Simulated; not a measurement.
# C2H5BrSi: rigid scan of one bond length in Python

How does the energy of C2H5BrSi change as one bond is stretched? A script is to give a rigid scan of one bond length; the system is C2H5BrSi.

Program: an electronic-structure code, driven from Python. Level of theory: r2SCAN/def2-SVP. These are calculated values, not measurements.

## (1) Starting point

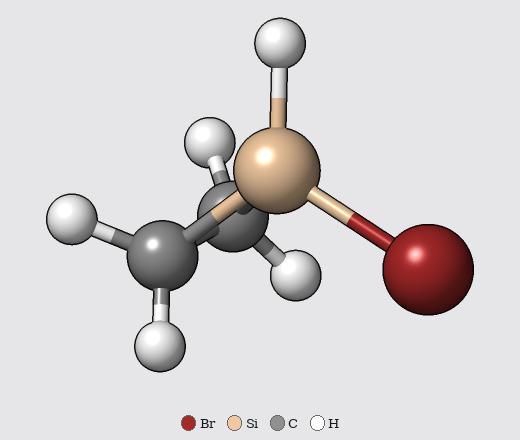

The starting structure, viewed from a chosen angle; bromine red, silicon light orange, carbon grey, hydrogen white.

No structure file is read: the coordinates are typed or built in the script.

## (2) The script

Input file scan_c2h5brsi.py:

```python
import warnings

import dft as az
import matplotlib.pyplot as plt
import numpy as np

warnings.simplefilter("ignore", az.DeckWarning)

geometry_ang = [
    ("Br", (-1.3188, -0.5152, -2.3179)),
    ("Si", (-0.2373, 0.6588, -0.8406)),
    ("C", (0.9324, -0.2937, 0.1319)),
    ("C", (-0.2943, -0.2618, 0.7993)),
    ("H", (-0.6245, 2.0522, -0.563)),
    ("H", (1.3044, -1.2143, -0.2868)),
    ("H", (1.7943, 0.2735, 0.6077)),
    ("H", (-0.9504, -1.1396, 0.7568)),
    ("H", (-0.5172, 0.394, 1.6955)),
]
c2h5brsi = az.Crystal.molecule()
for symbol, xyz in geometry_ang:
    c2h5brsi = c2h5brsi.atom(symbol, xyz)

symbols = [site.symbol for site in c2h5brsi.cartesian_sites]
start = np.array([site.position_ang for site in c2h5brsi.cartesian_sites])
axis = (start[7] - start[3]) / np.linalg.norm(start[7] - start[3])
moving = [7]
lengths, energies = [0.965, 1.009, 1.053, 1.097, 1.141, 1.184, 1.228, 1.294], []
for length in lengths:
    xyz = start.copy()
    xyz[moving] += (length - np.linalg.norm(start[7] - start[3])) * axis
    point = az.Crystal.molecule()
    for symbol, place in zip(symbols, xyz):
        point = point.atom(symbol, place.tolist())
    base = point.calculation().basis(gaussian="def2-SVP").functional("r2SCAN")
    summary = base.run().report
    energies.append(summary["free_energy_ev"])
    print(f"r = {length:6.3f} A  E = {energies[-1]:.5f} eV  <S^2> = {abs(summary['mean_field']['state']['spin_squared']):.3f}")

fit = np.polynomial.Polynomial.fit(lengths, np.array(energies) - min(energies), 4).convert()
roots = [r.real for r in fit.deriv().roots() if abs(r.imag) < 1e-9 and fit.deriv(2)(r.real) > 0]
r_e = min(roots, key=lambda r: abs(r - lengths[int(np.argmin(energies))]))
print(f"minimum of the fit at {r_e:.4f} A, force constant {fit.deriv(2)(r_e):.2f} eV/A^2")
plt.figure(figsize=(4.5, 3))
plt.plot(lengths, np.array(energies) - min(energies), "o-")
plt.xlabel("bond length (A)")
plt.ylabel("E - E(min) (eV)")
plt.tight_layout()
plt.savefig("scan.png", dpi=100)
```

## (3) The calls as engine input

The engine receives this input (first run):

```yaml
crystal:
  periodic: [false, false, false]
  atoms:
    - { symbol: Br, position_ang: [-1.3188, -0.5152, -2.3179] }
    - { symbol: Si, position_ang: [-0.2373, 0.6588, -0.8406] }
    - { symbol: C, position_ang: [0.9324, -0.2937, 0.1319] }
    - { symbol: C, position_ang: [-0.2943, -0.2618, 0.7993] }
    - { symbol: H, position_ang: [-0.6245, 2.0522, -0.563] }
    - { symbol: H, position_ang: [1.3044, -1.2143, -0.2868] }
    - { symbol: H, position_ang: [1.7943, 0.2735, 0.6077] }
    - { symbol: H, position_ang: [-0.8715972703544034, -1.0341693703964263, 0.7619045816338026] }
    - { symbol: H, position_ang: [-0.5172, 0.394, 1.6955] }
basis:
  gaussian:
    orbitals: def2-SVP
hamiltonian:
  xc: r2scan
```

## (4) Running it

Run with:

```
python scan_c2h5brsi.py
```

Standard output:

```text
r =  0.965 A  E = -80063.78425 eV  <S^2> = 0.000
r =  1.009 A  E = -80064.01387 eV  <S^2> = 0.000
r =  1.053 A  E = -80064.13472 eV  <S^2> = 0.000
r =  1.097 A  E = -80064.17053 eV  <S^2> = 0.000
r =  1.141 A  E = -80064.14031 eV  <S^2> = 0.000
r =  1.184 A  E = -80064.06151 eV  <S^2> = 0.000
r =  1.228 A  E = -80063.94239 eV  <S^2> = 0.000
r =  1.294 A  E = -80063.71121 eV  <S^2> = 0.000
minimum of the fit at 1.0968 A, force constant 34.17 eV/A^2
```

Run time: 42 s. Hardware: 1 thread of Arm Neoverse V2, shared host; peak memory 0.27 GiB.

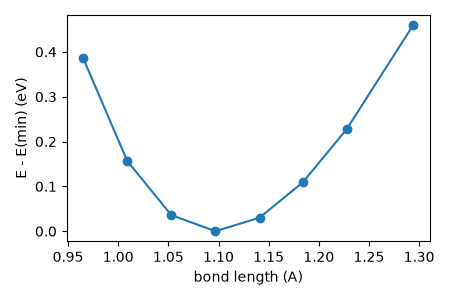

scan.png, as the script drew it.

## (5) What changed from run to run

The engine's inputs for some of the other runs:

Run 5, against run 1:

```diff
@@ -11 +11 @@
-    - { symbol: H, position_ang: [-0.8715972703544034, -1.0341693703964263, 0.7619045816338026] }
+    - { symbol: H, position_ang: [-0.9768867206988335, -1.1750367374324584, 0.7550842773514702] }
```

Run 7, against run 1:

```diff
@@ -11 +11 @@
-    - { symbol: H, position_ang: [-0.8715972703544034, -1.0341693703964263, 0.7619045816338026] }
+    - { symbol: H, position_ang: [-1.0289332103577278, -1.2446700381832243, 0.7517128769391809] }
```

Run 8, against run 1:

```diff
@@ -11 +11 @@
-    - { symbol: H, position_ang: [-0.8715972703544034, -1.0341693703964263, 0.7619045816338026] }
+    - { symbol: H, position_ang: [-1.0684167542368892, -1.2974953008217365, 0.7491552628333062] }
```

## (6) What each run gave

One row for each of the 8 runs:

```
run  distance (Å)  energy from run 4 (eV)  SCF cycles  CPU time (s)
  1          0.96                  0.3863          18           5.3
  2          1.01                  0.1567          18           5.3
  3          1.05                  0.0358          18           5.2
  4          1.10                  0.0000          18           5.3
  5          1.14                  0.0302          17           4.8
  6          1.18                  0.1090          17           4.8
  7          1.23                  0.2281          17           4.9
  8          1.29                  0.4593          17           4.9
```

## (7) Results

| quantity | value |
| --- | --- |
| bond length at the fit's minimum | 1.0968 Å |
| runs compared | 8 |
| range of energy | 0.459 eV |
| lowest point, distance (Å) | 1.10 |

**Reading.** The lowest point, at 1.10, lies inside the range. The ends stand 0.386 and 0.459 eV above it. The distance scanned is the script's pair 3, 7. Notes:
- The rest of the molecule is held rigid at a force-field or estimated start geometry, and the basis set is modest; single-reference methods fail as a bond breaks.
- The orbitals are restricted, so S² is zero by construction.
